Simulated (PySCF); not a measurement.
# C₅H₇F: magnetic properties

What do calculations give for the magnetic properties of C₅H₇F (`C[C@@H]1C=C[C@H]1F`)?

Programs: PySCF 2.14.0, with routines of our own; each step states its level. All values are computed. Atoms count from 0.

## 1. The system as given

13 atoms, charge 0, multiplicity 1; geometry from: GFN2-xTB.

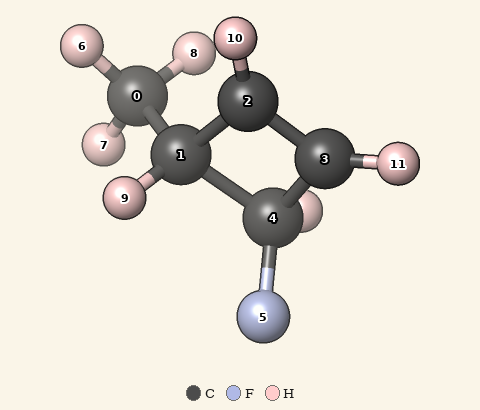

The starting geometry (carbon dark grey, fluorine light blue, hydrogen pink).

## 2. Magnetic properties: GIAO KT3/pcSseg-1

Job settings and geometry (Å):

```
{"job": {"kind": "mag", "xc": "KT3", "basis": "pcSseg-1", "isotopologues": 2}, "charge": 0, "multiplicity": 1}
C     -1.569615     0.320264    -0.358244
C     -0.277976     0.253104     0.437529
C      0.930827     0.958528    -0.131840
C      1.680007    -0.137697    -0.199721
C      0.576317    -1.038692     0.285263
F      0.814494    -1.728764     1.449277
H     -1.991993     1.320908    -0.303047
H     -2.296674    -0.384420     0.038823
H     -1.384618     0.080172    -1.403159
H     -0.459742     0.488500     1.488006
H      1.085426     1.987934    -0.395938
H      2.691626    -0.353603    -0.485584
H      0.197535    -1.765749    -0.439093
```

Method: GIAO KT3/pcSseg-1 magnetisability, rotational g tensor and spin-rotation constants, non-relativistic, gas phase.

On the command line:

```
OMP_NUM_THREADS=1 python excited_run.py task.json out
```

One launch serves the whole session: the jobs run in the order shown.

The log of the run:

```text
coarse grid: 10856 points
cycle   1  E = -298.7281098483  dE =  6.632e-01  |g| = 7.036e-01  |ddm| = 3.193e+00
cycle   2  E = -298.5972923256  dE =  1.308e-01  |g| = 1.123e+00  |ddm| = 1.638e+00
cycle   3  E = -298.8229116997  dE = -2.256e-01  |g| = 1.317e-01  |ddm| = 1.100e+00
cycle   4  E = -298.8262853465  dE = -3.374e-03  |g| = 4.098e-02  |ddm| = 1.500e-01
cycle   5  E = -298.8266477520  dE = -3.624e-04  |g| = 9.213e-03  |ddm| = 4.361e-02
cycle   6  E = -298.8266584843  dE = -1.073e-05  |g| = 6.248e-03  |ddm| = 1.195e-02
cycle   7  E = -298.8266680189  dE = -9.535e-06  |g| = 1.898e-03  |ddm| = 6.138e-03
final grid: 105248 points
cycle   8  E = -298.8654803200  dE = -1.884e-04  |g| = 2.177e-02  |ddm| = 8.232e-02
cycle   9  E = -298.8653068928  dE =  1.734e-04  |g| = 3.936e-02  |ddm| = 4.230e-02
cycle  10  E = -298.8655464851  dE = -2.396e-04  |g| = 2.554e-03  |ddm| = 2.999e-02
cycle  11  E = -298.8655479243  dE = -1.439e-06  |g| = 1.037e-03  |ddm| = 2.880e-03
cycle  12  E = -298.8655481679  dE = -2.436e-07  |g| = 3.493e-04  |ddm| = 1.190e-03
cycle  13  E = -298.8655481986  dE = -3.070e-08  |g| = 5.599e-05  |ddm| = 3.592e-04
cycle  14  E = -298.8655481994  dE = -7.537e-10  |g| = 1.335e-05  |ddm| = 7.275e-05
converged SCF energy = -298.8655481994

Magnetisability tensor (1e-30 J/T^2)
     -807.09       13.44      -48.79
       13.44     -762.66       25.43
      -48.79       25.43     -861.08
isotropic -810.28   principal values    -896.03   -778.41   -756.39
isotropic susceptibility -48.796 1e-6 cm^3/mol

Inertial axes            a          b          c
rot. const./GHz      5.5263     3.3590     2.3762
chi total           -51.037    -46.556    -48.796
chi diamagnetic    -297.666   -431.392   -576.908
chi paramagnetic    246.629    384.836    528.113
quadrupole/D A       -2.265      1.408      0.857
g nuclear            0.6114     0.5793     0.5726
g electronic        -0.6403    -0.6073    -0.5896
g total             -0.0289    -0.0280    -0.0170

Spin-rotation constants (kHz, H = +C I.J)
atom  isotope        aa         bb         cc
  5    19F        4.085      2.569      1.454
  6     1H       -0.056     -0.356     -0.184
  7     1H       -0.591      0.108     -0.271
  8     1H       -0.591     -0.341      0.013
  9     1H       -0.611     -0.296      0.090
 10     1H       -0.166      0.060     -0.227
 11     1H       -0.152      0.042     -0.227
 12     1H       -0.606     -0.227      0.120
  0    13C*       0.796      0.505      0.342
  1    13C*       1.068      0.708      0.461
  2    13C*       1.610      1.664      0.495
  3    13C*       1.592      1.581      0.474
  4    13C*       1.325      0.978      0.614
* in the singly substituted isotopologue

Isotopologues: g along a, b, c
2H    at 6,7,8,9,10,11,    -0.0245    -0.0239    -0.0148
13C   at 0                 -0.0287    -0.0274    -0.0167
```

It took 29 s on 1 thread of Arm Neoverse N1, shared host; peak memory 0.55 GiB.

From this job:

| quantity | value |
| --- | --- |
| magnetisability | -810·10⁻³⁰ J/T² |
| molar susceptibility | -48.8·10⁻⁶ cm³/mol |
| rotational g (a, b, c) | -0.0289, -0.0280, -0.0170 |

## 3. Magnetic properties: GIAO X3LYP/6-31G*

Settings changed since step 2:

```diff
@@ -1,2 +1,2 @@
-{"job": {"kind": "mag", "xc": "KT3", "basis": "pcSseg-1", "isotopologues": 2}, "charge": 0, "multiplicity": 1}
+{"job": {"kind": "mag", "xc": "X3LYP", "basis": "6-31G*", "scf": {"damp": 0.3}}, "charge": 0, "multiplicity": 1}
 C     -1.569615     0.320264    -0.358244
```

With the program's defaults for keys left out, this is: GIAO X3LYP/6-31G* magnetisability, rotational g tensor and spin-rotation constants, non-relativistic, gas phase.

The log of the run:

```text
damping 0.30 in the first 6 cycles
final grid: 105248 points
cycle   1  E = -294.3138856400  dE =  7.935e-01  |g| = 5.913e-01  |ddm| = 3.302e+00
cycle   2  E = -294.3629450681  dE = -4.906e-02  |g| = 3.575e-01  |ddm| = 7.842e-01
cycle   3  E = -294.3757309734  dE = -1.279e-02  |g| = 2.355e-01  |ddm| = 4.377e-01
cycle   4  E = -294.3802402098  dE = -4.509e-03  |g| = 1.702e-01  |ddm| = 2.941e-01
cycle   5  E = -294.3823011608  dE = -2.061e-03  |g| = 1.268e-01  |ddm| = 2.187e-01
cycle   6  E = -294.3785125616  dE =  3.789e-03  |g| = 1.961e-01  |ddm| = 2.418e-01
cycle   7  E = -294.3697973931  dE =  8.715e-03  |g| = 2.961e-01  |ddm| = 3.676e-01
cycle   8  E = -294.3849073844  dE = -1.511e-02  |g| = 1.591e-02  |ddm| = 2.214e-01
cycle   9  E = -294.3849712604  dE = -6.388e-05  |g| = 1.887e-03  |ddm| = 1.500e-02
cycle  10  E = -294.3849719092  dE = -6.488e-07  |g| = 9.988e-04  |ddm| = 2.556e-03
cycle  11  E = -294.3849721631  dE = -2.539e-07  |g| = 9.223e-05  |ddm| = 1.106e-03
cycle  12  E = -294.3849721649  dE = -1.725e-09  |g| = 3.430e-05  |ddm| = 1.296e-04
cycle  13  E = -294.3849721652  dE = -2.932e-10  |g| = 3.533e-06  |ddm| = 4.015e-05
converged SCF energy = -294.3849721652

Magnetisability tensor (1e-30 J/T^2)
     -803.34       13.24      -55.78
       13.24     -765.96       20.98
      -55.78       20.98     -877.85
isotropic -815.72   principal values    -911.87   -773.78   -761.50
isotropic susceptibility -49.124 1e-6 cm^3/mol

Inertial axes            a          b          c
rot. const./GHz      5.5263     3.3590     2.3762
chi total           -51.262    -46.289    -49.820
chi diamagnetic    -296.788   -430.568   -576.090
chi paramagnetic    245.526    384.280    526.270
quadrupole/D A       -2.330      1.435      0.894
g nuclear            0.6114     0.5793     0.5726
g electronic        -0.6374    -0.6064    -0.5875
g total             -0.0260    -0.0272    -0.0149

Spin-rotation constants (kHz, H = +C I.J)
atom  isotope        aa         bb         cc
  5    19F        3.128      1.758      0.987
  6     1H       -0.079     -0.376     -0.197
  7     1H       -0.624      0.096     -0.284
  8     1H       -0.617     -0.354      0.005
  9     1H       -0.638     -0.308      0.079
 10     1H       -0.193      0.043     -0.238
 11     1H       -0.184      0.026     -0.238
 12     1H       -0.633     -0.236      0.108
  0    13C*       0.722      0.455      0.308
  1    13C*       0.952      0.638      0.409
  2    13C*       1.516      1.606      0.448
  3    13C*       1.494      1.531      0.427
  4    13C*       1.214      0.905      0.562
* in the singly substituted isotopologue
```

It took 17 s on 1 thread of Arm Neoverse N1, shared host; peak memory 0.54 GiB.

From this job:

| quantity | value |
| --- | --- |
| magnetisability | -816·10⁻³⁰ J/T² |
| molar susceptibility | -49.1·10⁻⁶ cm³/mol |
| rotational g (a, b, c) | -0.0260, -0.0272, -0.0149 |

## 4. Magnetic properties: common gauge origin LC-wPBE/MINI

Settings changed since step 3:

```diff
@@ -1,2 +1,2 @@
-{"job": {"kind": "mag", "xc": "X3LYP", "basis": "6-31G*", "scf": {"damp": 0.3}}, "charge": 0, "multiplicity": 1}
+{"job": {"kind": "mag", "xc": "LC-wPBE", "basis": "MINI", "gauge": [0, 0, 0]}, "charge": 0, "multiplicity": 1}
 C     -1.569615     0.320264    -0.358244
```

Level: common gauge origin LC-wPBE/MINI magnetisability, rotational g tensor and spin-rotation constants, non-relativistic, gas phase.

The log of the run:

```text
coarse grid: 10856 points
cycle   1  E = -291.9880213384  dE =  1.450e+00  |g| = 3.797e-01  |ddm| = 5.435e+00
cycle   2  E = -292.0363593612  dE = -4.834e-02  |g| = 2.137e-01  |ddm| = 1.024e+00
cycle   3  E = -292.0500942669  dE = -1.373e-02  |g| = 2.123e-02  |ddm| = 3.314e-01
cycle   4  E = -292.0503779236  dE = -2.837e-04  |g| = 3.618e-03  |ddm| = 7.208e-02
cycle   5  E = -292.0503839777  dE = -6.054e-06  |g| = 1.261e-03  |ddm| = 8.621e-03
final grid: 105248 points
cycle   6  E = -292.0794757454  dE = -2.203e-05  |g| = 2.798e-03  |ddm| = 1.820e-02
cycle   7  E = -292.0794779170  dE = -2.172e-06  |g| = 1.475e-03  |ddm| = 7.355e-03
cycle   8  E = -292.0794787906  dE = -8.735e-07  |g| = 1.721e-04  |ddm| = 2.398e-03
cycle   9  E = -292.0794788946  dE = -1.040e-07  |g| = 1.056e-04  |ddm| = 4.664e-04
cycle  10  E = -292.0794788983  dE = -3.744e-09  |g| = 1.596e-05  |ddm| = 1.895e-04
cycle  11  E = -292.0794788985  dE = -1.605e-10  |g| = 6.070e-06  |ddm| = 3.960e-05
converged SCF energy = -292.0794788985

Magnetisability tensor (1e-30 J/T^2)
    -5264.11     -621.74      539.99
     -621.74    -5905.25    -1382.78
      539.99    -1382.78    -6919.53
isotropic -6029.63   principal values   -7888.38  -5934.36  -4266.14
isotropic susceptibility -363.113 1e-6 cm^3/mol

Inertial axes            a          b          c
rot. const./GHz      5.5263     3.3590     2.3762
chi total          -257.551   -357.376   -474.411
chi diamagnetic    -307.558   -441.146   -586.859
chi paramagnetic     50.007     83.770    112.448
quadrupole/D A       -2.221      1.219      1.002
g nuclear            0.6114     0.5793     0.5726
g electronic        -0.1298    -0.1322    -0.1255
g total              0.4816     0.4471     0.4471

Spin-rotation constants (kHz, H = +C I.J)
atom  isotope        aa         bb         cc
  5    19F        2.608      0.087     -0.250
  6     1H       -1.283      1.256      0.800
  7     1H        0.715     -0.729     -0.082
  8     1H       -1.535     -0.173     -0.472
  9     1H       -1.058     -1.250     -1.178
 10     1H        1.476      0.210      0.399
 11     1H        1.426      0.161      0.342
 12     1H       -1.153     -1.251     -1.115
  0    13C*       0.570      0.450      0.287
  1    13C*       0.388      0.103     -0.109
  2    13C*       1.335      1.338      0.258
  3    13C*       1.308      1.273      0.236
  4    13C*       0.399      0.132     -0.172
* in the singly substituted isotopologue
```

Run time: 4.9 s. Hardware: 1 thread of Arm Neoverse N1, shared host; peak memory 0.33 GiB.

A normal end doesn't make this result sound: a common gauge origin replaces GIAOs, so the magnetic properties depend on where the origin lies; the basis MINI is minimal.

## 5. The levels compared

| level | ξ (10⁻³⁰ J/T²) | g(a) | g(b) | gap (eV) | functions | time |
| --- | --- | --- | --- | --- | --- | --- |
| GIAO KT3/pcSseg-1 | -810 | -0.0289 | -0.0280 | 5.49 | 137 | 29 s |
| GIAO X3LYP/6-31G* | -816 | -0.0260 | -0.0272 | 7.49 | 98 | 17 s |

## 6. What came out

| quantity | value |
| --- | --- |
| magnetisability (step 2, GIAO KT3/pcSseg-1) | -810·10⁻³⁰ J/T² |
| molar susceptibility (step 2, GIAO KT3/pcSseg-1) | -48.8·10⁻⁶ cm³/mol |
| rotational g (a, b, c) (step 2, GIAO KT3/pcSseg-1) | -0.0289, -0.0280, -0.0170 |
| magnetisability over the levels | -816 to -810·10⁻³⁰ J/T² |
| runs | 0 failed, 1 ended on unsound input |

**Reading.** The magnetisability spreads by 0.7 % over 2 levels, from GIAO X3LYP/6-31G* (17 s) to GIAO KT3/pcSseg-1 (29 s); the runs took 17 s to 29 s. Two levels can agree by chance, so this spread shows no convergence. Vibrational averaging and real surroundings are missing from these values.
